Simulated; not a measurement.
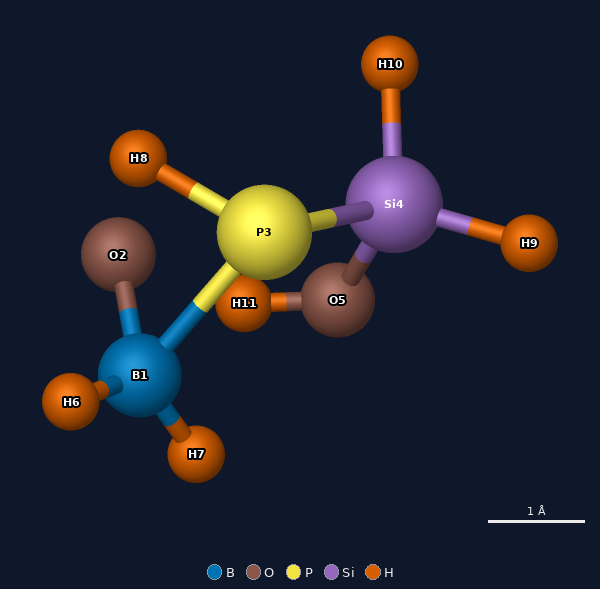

**Figure 1.** The input geometry (ball-and-stick view, seen at a tilt; atoms are numbered from 1 in the order of the input).

## Molecular dynamics, with input and output: BSiPH6O2 (part 1 of 4)

The run: molecular dynamics of BSiPH6O2. Method and program: RKS PBE/def2-SVP.

It belongs to a series of runs on one base structure; here: dynamics from the highest image of the converged band. Figures and captions count atoms from 1; the log counts them from 0 in places.

### Input
```yaml
crystal:
  periodic: [false, false, false]
  atoms:
    - { symbol: B, position_ang: [-0.248571, 1.685448, 0.63886] }
    - { symbol: O, position_ang: [0.058609, 1.257345, -0.726006] }
    - { symbol: P, position_ang: [1.257888, 0.314549, 0.501552] }
    - { symbol: Si, position_ang: [0.248146, -1.668574, -0.11255] }
    - { symbol: O, position_ang: [-1.36801, -1.334329, -0.385792] }
    - { symbol: H, position_ang: [0.178231, 2.758349, 1.026344] }
    - { symbol: H, position_ang: [-1.237178, 1.136749, 1.093363] }
    - { symbol: H, position_ang: [1.354166, 1.108299, -0.855543] }
    - { symbol: H, position_ang: [0.34665, -2.67863, 0.989468] }
    - { symbol: H, position_ang: [0.971864, -2.17209, -1.334195] }
    - { symbol: H, position_ang: [-1.496496, -0.464016, -0.814801] }
basis:
  gaussian: { orbitals: def2-SVP }
hamiltonian:
  xc: pbe
md:
  timestep: 0.5
  n_steps: 200
  ensemble: nve
  temperature: 300.0
  initial_velocities: maxwell_boltzmann
  seed: 10178
```

Run on 2 threads of Intel Xeon @ 2.50GHz (Skylake/Cascade Lake), 16 GiB of memory available, shared host.

Launch command:
```bash
dft run input.yaml --threads 2 --pin off --max-ram 3072MiB --backend cpu --events-out ev --progress --plain --runs-dir out
```

### Log
```
Engine: dft, x86_64-unknown-linux-gnu
Functional definition: PBE
  parameter kappa = 0.804
  parameter beta = 0.06672455060314922
  exchange = pbe_x(kappa = kappa, mu = beta*pi^2/3)
  correlation = pbe_c(beta = beta)
1191 factors; their error is unknown
mean field evaluation 1: about -21999.5113 eV, gradient 7.2e1 eV
mean field evaluation 2: about -21876.6842 eV, gradient 2.4e2 eV
mean field evaluation 4: about -22008.3591 eV, gradient 3.5e1 eV
mean field evaluation 8: about -22010.9044 eV, gradient 2.4e-1 eV
mean field evaluation 16: about -22010.8538 eV, gradient 8.9e-4 eV
mean field -22010.85380012 eV, -808.8839576617 hartree, gradient 3.2e-5 eV, S^2 0.000000; 0 other end points of the search recorded, 0 dependent functions left out
the calculation of the forces begins
reference -22010.85383720 eV, -808.8839590245 hartree; 28, 28 occupied and 80, 80 virtual orbitals, 1191 factors
md step     0: t =     0.00 fs  T =   300.0 K  F+E_penalty+E_count = -22010.85380012 eV  E_kin = 0.349002 eV  conserved = -22010.50479812 eV  (29 SCF iters)
these checks for a lower state are left out or cut short: starts, cluster_reference, orbital_swaps, neighbouring_geometries, increment
1191 factors; their error is unknown
mean field -22010.84956290 eV, -808.8838019468 hartree, gradient 1.8e-5 eV, S^2 0.000000; 0 other end points of the search recorded, 0 dependent functions left out
the calculation of the forces begins
reference -22010.84960002 eV, -808.8838033111 hartree; 28, 28 occupied and 80, 80 virtual orbitals, 1191 factors
md step     1: t =     0.50 fs  T =   296.4 K  F+E_penalty+E_count = -22010.84956290 eV  E_kin = 0.344766 eV  conserved = -22010.50479734 eV  (31 SCF iters)
[... from here on the SCF iterations and repeated set-up lines of each step are left out, up to the last step ...]
md step     2: t =     1.00 fs  T =   285.7 K  F+E_penalty+E_count = -22010.83707694 eV  E_kin = 0.332359 eV  conserved = -22010.50471763 eV  (31 SCF iters)
md step     3: t =     1.50 fs  T =   269.2 K  F+E_penalty+E_count = -22010.81773971 eV  E_kin = 0.313165 eV  conserved = -22010.50457449 eV  (31 SCF iters)
md step     4: t =     2.00 fs  T =   248.9 K  F+E_penalty+E_count = -22010.79392691 eV  E_kin = 0.289531 eV  conserved = -22010.50439621 eV  (32 SCF iters)
md step     5: t =     2.50 fs  T =   227.2 K  F+E_penalty+E_count = -22010.76853766 eV  E_kin = 0.264320 eV  conserved = -22010.50421772 eV  (32 SCF iters)
md step     6: t =     3.00 fs  T =   206.6 K  F+E_penalty+E_count = -22010.74444179 eV  E_kin = 0.240370 eV  conserved = -22010.50407218 eV  (31 SCF iters)
md step     7: t =     3.50 fs  T =   189.1 K  F+E_penalty+E_count = -22010.72395467 eV  E_kin = 0.219971 eV  conserved = -22010.50398375 eV  (31 SCF iters)
md step     8: t =     4.00 fs  T =   175.8 K  F+E_penalty+E_count = -22010.70845633 eV  E_kin = 0.204492 eV  conserved = -22010.50396399 eV  (32 SCF iters)
md step     9: t =     4.50 fs  T =   167.0 K  F+E_penalty+E_count = -22010.69823572 eV  E_kin = 0.194230 eV  conserved = -22010.50400553 eV  (32 SCF iters)
md step    10: t =     5.00 fs  T =   162.0 K  F+E_penalty+E_count = -22010.69260623 eV  E_kin = 0.188518 eV  conserved = -22010.50408787 eV  (31 SCF iters)
md step    11: t =     5.50 fs  T =   159.9 K  F+E_penalty+E_count = -22010.69023100 eV  E_kin = 0.186047 eV  conserved = -22010.50418441 eV  (31 SCF iters)
md step    12: t =     6.00 fs  T =   159.2 K  F+E_penalty+E_count = -22010.68953387 eV  E_kin = 0.185260 eV  conserved = -22010.50427347 eV  (30 SCF iters)
md step    13: t =     6.50 fs  T =   158.8 K  F+E_penalty+E_count = -22010.68903490 eV  E_kin = 0.184689 eV  conserved = -22010.50434540 eV  (31 SCF iters)
md step    14: t =     7.00 fs  T =   157.4 K  F+E_penalty+E_count = -22010.68751054 eV  E_kin = 0.183109 eV  conserved = -22010.50440112 eV  (31 SCF iters)
md step    15: t =     7.50 fs  T =   154.3 K  F+E_penalty+E_count = -22010.68400060 eV  E_kin = 0.179558 eV  conserved = -22010.50444298 eV  (31 SCF iters)
md step    16: t =     8.00 fs  T =   149.0 K  F+E_penalty+E_count = -22010.67778789 eV  E_kin = 0.173322 eV  conserved = -22010.50446599 eV  (30 SCF iters)
md step    17: t =     8.50 fs  T =   141.0 K  F+E_penalty+E_count = -22010.66847325 eV  E_kin = 0.164015 eV  conserved = -22010.50445821 eV  (31 SCF iters)
md step    18: t =     9.00 fs  T =   130.4 K  F+E_penalty+E_count = -22010.65615578 eV  E_kin = 0.151746 eV  conserved = -22010.50440961 eV  (30 SCF iters)
md step    19: t =     9.50 fs  T =   118.0 K  F+E_penalty+E_count = -22010.64160203 eV  E_kin = 0.137286 eV  conserved = -22010.50431646 eV  (31 SCF iters)
md step    20: t =    10.00 fs  T =   104.9 K  F+E_penalty+E_count = -22010.62627869 eV  E_kin = 0.122087 eV  conserved = -22010.50419131 eV  (31 SCF iters)
md step    21: t =    10.50 fs  T =    92.9 K  F+E_penalty+E_count = -22010.61215954 eV  E_kin = 0.108102 eV  conserved = -22010.50405768 eV  (31 SCF iters)
md step    22: t =    11.00 fs  T =    83.7 K  F+E_penalty+E_count = -22010.60135478 eV  E_kin = 0.097411 eV  conserved = -22010.50394355 eV  (32 SCF iters)
md step    23: t =    11.50 fs  T =    78.9 K  F+E_penalty+E_count = -22010.59566918 eV  E_kin = 0.091796 eV  conserved = -22010.50387318 eV  (32 SCF iters)
md step    24: t =    12.00 fs  T =    79.4 K  F+E_penalty+E_count = -22010.59621639 eV  E_kin = 0.092355 eV  conserved = -22010.50386089 eV  (31 SCF iters)
md step    25: t =    12.50 fs  T =    85.3 K  F+E_penalty+E_count = -22010.60318935 eV  E_kin = 0.099281 eV  conserved = -22010.50390837 eV  (31 SCF iters)
md step    26: t =    13.00 fs  T =    96.1 K  F+E_penalty+E_count = -22010.61583705 eV  E_kin = 0.111834 eV  conserved = -22010.50400314 eV  (31 SCF iters)
md step    27: t =    13.50 fs  T =   110.5 K  F+E_penalty+E_count = -22010.63265517 eV  E_kin = 0.128531 eV  conserved = -22010.50412431 eV  (31 SCF iters)
md step    28: t =    14.00 fs  T =   126.8 K  F+E_penalty+E_count = -22010.65172930 eV  E_kin = 0.147483 eV  conserved = -22010.50424601 eV  (31 SCF iters)
md step    29: t =    14.50 fs  T =   143.4 K  F+E_penalty+E_count = -22010.67113836 eV  E_kin = 0.166791 eV  conserved = -22010.50434778 eV  (31 SCF iters)
md step    30: t =    15.00 fs  T =   158.9 K  F+E_penalty+E_count = -22010.68927732 eV  E_kin = 0.184856 eV  conserved = -22010.50442100 eV  (31 SCF iters)
md step    31: t =    15.50 fs  T =   172.4 K  F+E_penalty+E_count = -22010.70498856 eV  E_kin = 0.200516 eV  conserved = -22010.50447211 eV  (31 SCF iters)
md step    32: t =    16.00 fs  T =   183.1 K  F+E_penalty+E_count = -22010.71746967 eV  E_kin = 0.212953 eV  conserved = -22010.50451635 eV  (31 SCF iters)
md step    33: t =    16.50 fs  T =   190.4 K  F+E_penalty+E_count = -22010.72605727 eV  E_kin = 0.221495 eV  conserved = -22010.50456231 eV  (31 SCF iters)
md step    34: t =    17.00 fs  T =   193.8 K  F+E_penalty+E_count = -22010.73008785 eV  E_kin = 0.225483 eV  conserved = -22010.50460525 eV  (31 SCF iters)
md step    35: t =    17.50 fs  T =   192.9 K  F+E_penalty+E_count = -22010.72897857 eV  E_kin = 0.224354 eV  conserved = -22010.50462436 eV  (31 SCF iters)
md step    36: t =    18.00 fs  T =   187.3 K  F+E_penalty+E_count = -22010.72253612 eV  E_kin = 0.217940 eV  conserved = -22010.50459578 eV  (31 SCF iters)
md step    37: t =    18.50 fs  T =   177.8 K  F+E_penalty+E_count = -22010.71131400 eV  E_kin = 0.206807 eV  conserved = -22010.50450686 eV  (30 SCF iters)
md step    38: t =    19.00 fs  T =   165.4 K  F+E_penalty+E_count = -22010.69679406 eV  E_kin = 0.192428 eV  conserved = -22010.50436606 eV  (30 SCF iters)
md step    39: t =    19.50 fs  T =   152.2 K  F+E_penalty+E_count = -22010.68124854 eV  E_kin = 0.177047 eV  conserved = -22010.50420170 eV  (30 SCF iters)
md step    40: t =    20.00 fs  T =   140.3 K  F+E_penalty+E_count = -22010.66729540 eV  E_kin = 0.163242 eV  conserved = -22010.50405351 eV  (32 SCF iters)
md step    41: t =    20.50 fs  T =   131.8 K  F+E_penalty+E_count = -22010.65728152 eV  E_kin = 0.153322 eV  conserved = -22010.50395943 eV  (32 SCF iters)
md step    42: t =    21.00 fs  T =   127.9 K  F+E_penalty+E_count = -22010.65269068 eV  E_kin = 0.148746 eV  conserved = -22010.50394418 eV  (32 SCF iters)
md step    43: t =    21.50 fs  T =   128.7 K  F+E_penalty+E_count = -22010.65375951 eV  E_kin = 0.149748 eV  conserved = -22010.50401178 eV  (32 SCF iters)
md step    44: t =    22.00 fs  T =   133.5 K  F+E_penalty+E_count = -22010.65942226 eV  E_kin = 0.155280 eV  conserved = -22010.50414232 eV  (31 SCF iters)
md step    45: t =    22.50 fs  T =   140.4 K  F+E_penalty+E_count = -22010.66761760 eV  E_kin = 0.163319 eV  conserved = -22010.50429897 eV  (31 SCF iters)
md step    46: t =    23.00 fs  T =   147.4 K  F+E_penalty+E_count = -22010.67586959 eV  E_kin = 0.171431 eV  conserved = -22010.50443811 eV  (31 SCF iters)
md step    47: t =    23.50 fs  T =   152.5 K  F+E_penalty+E_count = -22010.68196719 eV  E_kin = 0.177443 eV  conserved = -22010.50452437 eV  (30 SCF iters)
md step    48: t =    24.00 fs  T =   154.7 K  F+E_penalty+E_count = -22010.68451054 eV  E_kin = 0.179969 eV  conserved = -22010.50454196 eV  (30 SCF iters)
md step    49: t =    24.50 fs  T =   153.6 K  F+E_penalty+E_count = -22010.68314029 eV  E_kin = 0.178638 eV  conserved = -22010.50450261 eV  (31 SCF iters)
md step    50: t =    25.00 fs  T =   149.5 K  F+E_penalty+E_count = -22010.67838318 eV  E_kin = 0.173951 eV  conserved = -22010.50443251 eV  (31 SCF iters)
md step    51: t =    25.50 fs  T =   143.5 K  F+E_penalty+E_count = -22010.67126066 eV  E_kin = 0.166903 eV  conserved = -22010.50435736 eV  (31 SCF iters)
md step    52: t =    26.00 fs  T =   136.3 K  F+E_penalty+E_count = -22010.66290297 eV  E_kin = 0.158615 eV  conserved = -22010.50428797 eV  (30 SCF iters)
md step    53: t =    26.50 fs  T =   129.1 K  F+E_penalty+E_count = -22010.65437908 eV  E_kin = 0.150160 eV  conserved = -22010.50421946 eV  (31 SCF iters)
md step    54: t =    27.00 fs  T =   122.6 K  F+E_penalty+E_count = -22010.64676725 eV  E_kin = 0.142627 eV  conserved = -22010.50414057 eV  (31 SCF iters)
md step    55: t =    27.50 fs  T =   118.0 K  F+E_penalty+E_count = -22010.64132246 eV  E_kin = 0.137277 eV  conserved = -22010.50404586 eV  (30 SCF iters)
md step    56: t =    28.00 fs  T =   116.6 K  F+E_penalty+E_count = -22010.63955548 eV  E_kin = 0.135614 eV  conserved = -22010.50394182 eV  (30 SCF iters)
md step    57: t =    28.50 fs  T =   119.7 K  F+E_penalty+E_count = -22010.64313090 eV  E_kin = 0.139287 eV  conserved = -22010.50384365 eV  (30 SCF iters)
md step    58: t =    29.00 fs  T =   128.8 K  F+E_penalty+E_count = -22010.65362270 eV  E_kin = 0.149852 eV  conserved = -22010.50377036 eV  (29 SCF iters)
md step    59: t =    29.50 fs  T =   144.8 K  F+E_penalty+E_count = -22010.67222666 eV  E_kin = 0.168492 eV  conserved = -22010.50373492 eV  (30 SCF iters)
md step    60: t =    30.00 fs  T =   168.3 K  F+E_penalty+E_count = -22010.69954675 eV  E_kin = 0.195804 eV  conserved = -22010.50374253 eV  (31 SCF iters)
md step    61: t =    30.50 fs  T =   199.2 K  F+E_penalty+E_count = -22010.73551295 eV  E_kin = 0.231724 eV  conserved = -22010.50378935 eV  (31 SCF iters)
md step    62: t =    31.00 fs  T =   236.9 K  F+E_penalty+E_count = -22010.77944878 eV  E_kin = 0.275585 eV  conserved = -22010.50386404 eV  (30 SCF iters)
md step    63: t =    31.50 fs  T =   280.5 K  F+E_penalty+E_count = -22010.83026140 eV  E_kin = 0.326308 eV  conserved = -22010.50395352 eV  (31 SCF iters)
md step    64: t =    32.00 fs  T =   328.9 K  F+E_penalty+E_count = -22010.88667940 eV  E_kin = 0.382635 eV  conserved = -22010.50404435 eV  (31 SCF iters)
md step    65: t =    32.50 fs  T =   381.1 K  F+E_penalty+E_count = -22010.94746106 eV  E_kin = 0.443328 eV  conserved = -22010.50413308 eV  (31 SCF iters)
md step    66: t =    33.00 fs  T =   436.0 K  F+E_penalty+E_count = -22011.01147346 eV  E_kin = 0.507251 eV  conserved = -22010.50422205 eV  (31 SCF iters)
md step    67: t =    33.50 fs  T =   492.8 K  F+E_penalty+E_count = -22011.07765909 eV  E_kin = 0.573345 eV  conserved = -22010.50431412 eV  (29 SCF iters)
md step    68: t =    34.00 fs  T =   550.7 K  F+E_penalty+E_count = -22011.14499887 eV  E_kin = 0.640602 eV  conserved = -22010.50439652 eV  (30 SCF iters)
md step    69: t =    34.50 fs  T =   608.8 K  F+E_penalty+E_count = -22011.21267128 eV  E_kin = 0.708234 eV  conserved = -22010.50443701 eV  (30 SCF iters)
md step    70: t =    35.00 fs  T =   667.1 K  F+E_penalty+E_count = -22011.28047308 eV  E_kin = 0.776072 eV  conserved = -22010.50440117 eV  (30 SCF iters)
md step    71: t =    35.50 fs  T =   726.3 K  F+E_penalty+E_count = -22011.34925942 eV  E_kin = 0.844971 eV  conserved = -22010.50428866 eV  (30 SCF iters)
md step    72: t =    36.00 fs  T =   788.0 K  F+E_penalty+E_count = -22011.42088977 eV  E_kin = 0.916725 eV  conserved = -22010.50416446 eV  (30 SCF iters)
md step    73: t =    36.50 fs  T =   853.7 K  F+E_penalty+E_count = -22011.49727784 eV  E_kin = 0.993132 eV  conserved = -22010.50414614 eV  (30 SCF iters)
md step    74: t =    37.00 fs  T =   923.6 K  F+E_penalty+E_count = -22011.57875737 eV  E_kin = 1.074419 eV  conserved = -22010.50433803 eV  (29 SCF iters)
md step    75: t =    37.50 fs  T =   995.3 K  F+E_penalty+E_count = -22011.66266974 eV  E_kin = 1.157914 eV  conserved = -22010.50475606 eV  (30 SCF iters)
md step    76: t =    38.00 fs  T =  1064.1 K  F+E_penalty+E_count = -22011.74318359 eV  E_kin = 1.237876 eV  conserved = -22010.50530802 eV  (30 SCF iters)
md step    77: t =    38.50 fs  T =  1123.3 K  F+E_penalty+E_count = -22011.81261947 eV  E_kin = 1.306778 eV  conserved = -22010.50584165 eV  (30 SCF iters)
md step    78: t =    39.00 fs  T =  1166.8 K  F+E_penalty+E_count = -22011.86359887 eV  E_kin = 1.357375 eV  conserved = -22010.50622428 eV  (30 SCF iters)
md step    79: t =    39.50 fs  T =  1190.2 K  F+E_penalty+E_count = -22011.89093903 eV  E_kin = 1.384551 eV  conserved = -22010.50638787 eV  (30 SCF iters)
md step    80: t =    40.00 fs  T =  1191.6 K  F+E_penalty+E_count = -22011.89262131 eV  E_kin = 1.386287 eV  conserved = -22010.50633437 eV  (30 SCF iters)
md step    81: t =    40.50 fs  T =  1172.2 K  F+E_penalty+E_count = -22011.86977986 eV  E_kin = 1.363669 eV  conserved = -22010.50611045 eV  (30 SCF iters)
md step    82: t =    41.00 fs  T =  1134.9 K  F+E_penalty+E_count = -22011.82606100 eV  E_kin = 1.320287 eV  conserved = -22010.50577424 eV  (30 SCF iters)
md step    83: t =    41.50 fs  T =  1084.3 K  F+E_penalty+E_count = -22011.76676071 eV  E_kin = 1.261375 eV  conserved = -22010.50538593 eV  (30 SCF iters)
md step    84: t =    42.00 fs  T =  1025.4 K  F+E_penalty+E_count = -22011.69794406 eV  E_kin = 1.192946 eV  conserved = -22010.50499854 eV  (30 SCF iters)
md step    85: t =    42.50 fs  T =   963.6 K  F+E_penalty+E_count = -22011.62564263 eV  E_kin = 1.120985 eV  conserved = -22010.50465764 eV  (30 SCF iters)
md step    86: t =    43.00 fs  T =   903.2 K  F+E_penalty+E_count = -22011.55516974 eV  E_kin = 1.050775 eV  conserved = -22010.50439443 eV  (30 SCF iters)
md step    87: t =    43.50 fs  T =   847.9 K  F+E_penalty+E_count = -22011.49064597 eV  E_kin = 0.986426 eV  conserved = -22010.50421988 eV  (30 SCF iters)
md step    88: t =    44.00 fs  T =   800.0 K  F+E_penalty+E_count = -22011.43482308 eV  E_kin = 0.930697 eV  conserved = -22010.50412627 eV  (31 SCF iters)
md step    89: t =    44.50 fs  T =   760.8 K  F+E_penalty+E_count = -22011.38920805 eV  E_kin = 0.885117 eV  conserved = -22010.50409102 eV  (31 SCF iters)
md step    90: t =    45.00 fs  T =   730.9 K  F+E_penalty+E_count = -22011.35438982 eV  E_kin = 0.850298 eV  conserved = -22010.50409132 eV  (31 SCF iters)
md step    91: t =    45.50 fs  T =   710.3 K  F+E_penalty+E_count = -22011.33038291 eV  E_kin = 0.826270 eV  conserved = -22010.50411289 eV  (31 SCF iters)
md step    92: t =    46.00 fs  T =   698.6 K  F+E_penalty+E_count = -22011.31684591 eV  E_kin = 0.812693 eV  conserved = -22010.50415325 eV  (31 SCF iters)
md step    93: t =    46.50 fs  T =   695.3 K  F+E_penalty+E_count = -22011.31311821 eV  E_kin = 0.808898 eV  conserved = -22010.50422002 eV  (31 SCF iters)
md step    94: t =    47.00 fs  T =   699.5 K  F+E_penalty+E_count = -22011.31810368 eV  E_kin = 0.813777 eV  conserved = -22010.50432687 eV  (31 SCF iters)
md step    95: t =    47.50 fs  T =   709.7 K  F+E_penalty+E_count = -22011.33007523 eV  E_kin = 0.825588 eV  conserved = -22010.50448694 eV  (30 SCF iters)
md step    96: t =    48.00 fs  T =   723.6 K  F+E_penalty+E_count = -22011.34648871 eV  E_kin = 0.841782 eV  conserved = -22010.50470677 eV  (31 SCF iters)
md step    97: t =    48.50 fs  T =   738.3 K  F+E_penalty+E_count = -22011.36389428 eV  E_kin = 0.858911 eV  conserved = -22010.50498340 eV  (31 SCF iters)
md step    98: t =    49.00 fs  T =   750.2 K  F+E_penalty+E_count = -22011.37802572 eV  E_kin = 0.872729 eV  conserved = -22010.50529623 eV  (30 SCF iters)
md step    99: t =    49.50 fs  T =   755.2 K  F+E_penalty+E_count = -22011.38416904 eV  E_kin = 0.878569 eV  conserved = -22010.50560016 eV  (31 SCF iters)
md step   100: t =    50.00 fs  T =   749.6 K  F+E_penalty+E_count = -22011.37790780 eV  E_kin = 0.872086 eV  conserved = -22010.50582207 eV  (31 SCF iters)
md step   101: t =    50.50 fs  T =   731.0 K  F+E_penalty+E_count = -22011.35628656 eV  E_kin = 0.850421 eV  conserved = -22010.50586597 eV  (31 SCF iters)
md step   102: t =    51.00 fs  T =   699.4 K  F+E_penalty+E_count = -22011.31926216 eV  E_kin = 0.813619 eV  conserved = -22010.50564287 eV  (31 SCF iters)
md step   103: t =    51.50 fs  T =   658.3 K  F+E_penalty+E_count = -22011.27098223 eV  E_kin = 0.765861 eV  conserved = -22010.50512156 eV  (31 SCF iters)
md step   104: t =    52.00 fs  T =   615.2 K  F+E_penalty+E_count = -22011.22011367 eV  E_kin = 0.715726 eV  conserved = -22010.50438778 eV  (31 SCF iters)
```

Time and hardware: the PBE/def2-SVP dynamics run behind this (11 atoms in its input) took 6.6 min of wall time on 2 threads of Intel Xeon Platinum 8259CL (Skylake/Cascade Lake). The machine was shared, and the program was a development build.
